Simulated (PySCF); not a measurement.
**Two runs on C3H12SSi2**

System: C3H12SSi2, SMILES CCC[SiH2]S[SiH3].
Method of run 1: GIAO PBE0/STO-3G NMR shielding, non-relativistic, gas phase (PySCF 2.14.0).

The geometry comes from this level: PBE0-D3(BJ)/def2-SVP. Text and figures count atoms from 1; the logs count them from 0 in places.

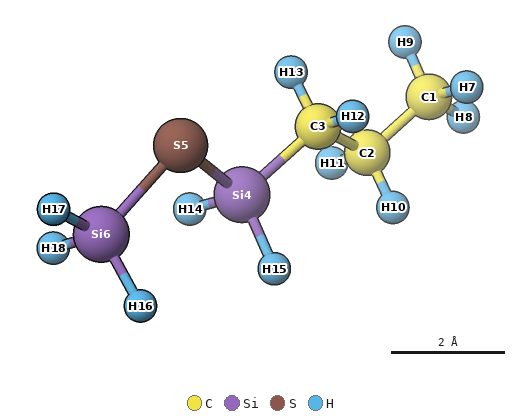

Figure 1. The structure as given in the input (ball-and-stick view, seen at a tilt; atoms are numbered from 1 in the order of the input).

### The input, run 1
```
{"job": {"kind": "nmr", "xc": "PBE0", "basis": "STO-3G", "pop": true}, "charge": 0, "multiplicity": 1}
C     -3.272785     0.289783     0.019415
C     -1.902172     0.690008    -0.505884
C     -0.754867    -0.025209     0.208102
Si     0.949082     0.460049    -0.409992
S      2.385187    -0.674743     0.734903
Si     4.197159     0.097272    -0.120503
H     -3.369981     0.522302     1.091938
H     -4.079437     0.817589    -0.512127
H     -3.444225    -0.791925    -0.100153
H     -1.776435     1.782394    -0.405246
H     -1.849370     0.483280    -1.589218
H     -0.786471     0.178868     1.293030
H     -0.854236    -1.119957     0.102271
H      1.109790     0.156733    -1.866721
H      1.197223     1.924134    -0.222374
H      4.302861     1.573649     0.082882
H      5.318436    -0.590837     0.579255
H      4.265410    -0.184961    -1.586057
```

The first line tells a small driver script what to run in PySCF; the rest is the geometry in Å.

Hardware: 1 CPU thread, shared host.

### Output (run 1)
```
coarse grid: 15576 points
cycle   1  E = -1085.7230595597  dE = -4.022e-01  |g| = 3.772e-01  |ddm| = 4.784e+00
cycle   2  E = -1085.7296161159  dE = -6.557e-03  |g| = 3.715e-01  |ddm| = 1.450e+00
cycle   3  E = -1085.7863602486  dE = -5.674e-02  |g| = 1.370e-02  |ddm| = 7.274e-01
cycle   4  E = -1085.7864235343  dE = -6.329e-05  |g| = 7.173e-03  |ddm| = 3.626e-02
cycle   5  E = -1085.7864422430  dE = -1.871e-05  |g| = 7.599e-04  |ddm| = 1.249e-02
cycle   6  E = -1085.7864424731  dE = -2.301e-07  |g| = 1.472e-04  |ddm| = 1.533e-03
final grid: 133688 points
cycle   7  E = -1085.7453977744  dE = -5.540e-06  |g| = 3.972e-03  |ddm| = 1.396e-02
cycle   8  E = -1085.7453991571  dE = -1.383e-06  |g| = 3.456e-03  |ddm| = 1.108e-02
cycle   9  E = -1085.7454031605  dE = -4.003e-06  |g| = 1.694e-04  |ddm| = 5.165e-03
cycle  10  E = -1085.7454031698  dE = -9.337e-09  |g| = 1.554e-05  |ddm| = 2.520e-04
cycle  11  E = -1085.7454031699  dE = -6.958e-11  |g| = 5.403e-06  |ddm| = 2.973e-05
converged SCF energy = -1085.7454031699

GIAO shielding tensors (ppm)
atom      isotropic    diamagn.    paramagn.     s11        s22        s33       span
  0 C      213.535     241.095     -27.560    205.160    206.323    229.122     23.963
  1 C      209.137     244.551     -35.414    197.100    208.152    222.159     25.060
  2 C      224.183     249.636     -25.453    212.827    216.037    243.686     30.859
  3 Si     536.029     873.771    -337.742    491.683    515.333    601.071    109.388
  4 S     1044.138    1048.361      -4.223   1026.911   1035.793   1069.709     42.797
  5 Si     564.982     868.917    -303.935    520.221    540.751    633.974    113.753
  6 H       31.899      29.278       2.621     26.600     29.858     39.238     12.638
  7 H       31.759      27.207       4.552     26.356     28.164     40.756     14.400
  8 H       31.898      29.423       2.475     26.601     29.851     39.241     12.640
  9 H       32.025      32.444      -0.419     25.290     31.794     38.991     13.701
 10 H       32.021      32.627      -0.607     25.309     31.747     39.006     13.697
 11 H       32.292      34.778      -2.486     24.943     32.736     39.196     14.252
 12 H       32.295      34.958      -2.663     24.953     32.702     39.229     14.276
 13 H       30.875      35.281      -4.406     25.716     30.282     36.627     10.911
 14 H       30.886      35.163      -4.277     25.697     30.371     36.590     10.892
 15 H       30.948      30.687       0.261     26.728     28.923     37.193     10.465
 16 H       30.699      28.481       2.218     26.417     27.691     37.988     11.572
 17 H       30.947      30.790       0.157     26.738     28.884     37.221     10.483
```

For run 2 the input was changed thus:
```diff
-"basis": "STO-3G"
+"basis": "pcSseg-0"
```

What does this change do to the results?

The total energy of run 2 is 6928.4 kcal/mol lower, which measures the change of settings and not a stability. The HOMO goes from −3.36 to −7.41 eV. The LUMO goes from 5.78 to −0.12 eV. The dipole moment goes from 0.88 to 1.90 D. Of all shieldings, the largest change is that of Si4, by −152.4 ppm. The SCF takes 12 iterations against 11. The basis functions go from 54 to 90.

### Output (run 2)
```
coarse grid: 15576 points
cycle   1  E = -1096.6476998957  dE =  6.410e-02  |g| = 3.823e-01  |ddm| = 3.941e+00
cycle   2  E = -1096.6351469038  dE =  1.255e-02  |g| = 4.434e-01  |ddm| = 1.371e+00
cycle   3  E = -1096.6951601941  dE = -6.001e-02  |g| = 3.057e-02  |ddm| = 7.653e-01
cycle   4  E = -1096.6954266614  dE = -2.665e-04  |g| = 1.174e-02  |ddm| = 8.147e-02
cycle   5  E = -1096.6954686058  dE = -4.194e-05  |g| = 3.370e-03  |ddm| = 2.630e-02
cycle   6  E = -1096.6954717948  dE = -3.189e-06  |g| = 3.962e-04  |ddm| = 4.667e-03
final grid: 133688 points
cycle   7  E = -1096.7864904253  dE = -1.279e-05  |g| = 5.692e-03  |ddm| = 2.437e-02
cycle   8  E = -1096.7864863881  dE =  4.037e-06  |g| = 6.722e-03  |ddm| = 1.787e-02
cycle   9  E = -1096.7864992631  dE = -1.288e-05  |g| = 2.310e-04  |ddm| = 1.049e-02
cycle  10  E = -1096.7864992788  dE = -1.563e-08  |g| = 9.500e-05  |ddm| = 5.368e-04
cycle  11  E = -1096.7864992810  dE = -2.249e-09  |g| = 1.259e-05  |ddm| = 1.026e-04
cycle  12  E = -1096.7864992811  dE = -4.206e-11  |g| = 3.520e-06  |ddm| = 2.850e-05
converged SCF energy = -1096.7864992811

GIAO shielding tensors (ppm)
atom      isotropic    diamagn.    paramagn.     s11        s22        s33       span
  0 C      172.303     242.697     -70.395    157.263    165.454    194.191     36.927
  1 C      174.188     244.504     -70.316    163.919    171.358    187.287     23.368
  2 C      178.379     255.786     -77.407    157.840    170.454    206.842     49.002
  3 Si     383.591     881.028    -497.437    332.348    353.251    465.173    132.825
  4 S      941.154    1058.864    -117.710    909.303    937.110    977.050     67.747
  5 Si     433.019     878.744    -445.725    363.533    411.158    524.365    160.831
  6 H       31.661      27.751       3.910     27.388     30.026     37.568     10.181
  7 H       31.526      28.162       3.364     26.588     28.523     39.468     12.880
  8 H       31.659      27.620       4.039     27.393     30.012     37.572     10.179
  9 H       31.760      31.281       0.479     25.421     32.712     37.147     11.726
 10 H       31.750      31.047       0.703     25.422     32.657     37.171     11.748
 11 H       31.975      33.327      -1.352     26.060     33.416     36.448     10.388
 12 H       31.969      33.101      -1.133     26.058     33.379     36.469     10.411
 13 H       28.145      30.229      -2.083     23.466     27.913     33.056      9.589
 14 H       28.161      30.403      -2.242     23.482     27.996     33.003      9.521
 15 H       28.457      28.019       0.438     24.179     26.649     34.544     10.365
 16 H       28.117      28.243      -0.126     23.711     25.459     35.181     11.469
 17 H       28.453      27.973       0.480     24.174     26.599     34.586     10.412
```

### The two runs side by side

```csv
quantity,run 1,run 2
outcome,converged,converged
total energy (hartree),−1085.745403,−1096.786499
HOMO (eV),−3.36,−7.41
LUMO (eV),5.78,−0.12
dipole moment (D),0.88,1.90
shielding of C1 (ppm),213.5,172.3
shielding of C2 (ppm),209.1,174.2
shielding of C3 (ppm),224.2,178.4
shielding of Si4 (ppm),536.0,383.6
shielding of S5 (ppm),1044.1,941.2
shielding of Si6 (ppm),565.0,433.0
shielding of H14 (ppm),30.9,28.1
SCF iterations,11,12
basis functions,54,90
wall time (shared host),5.5 s,9.1 s
```
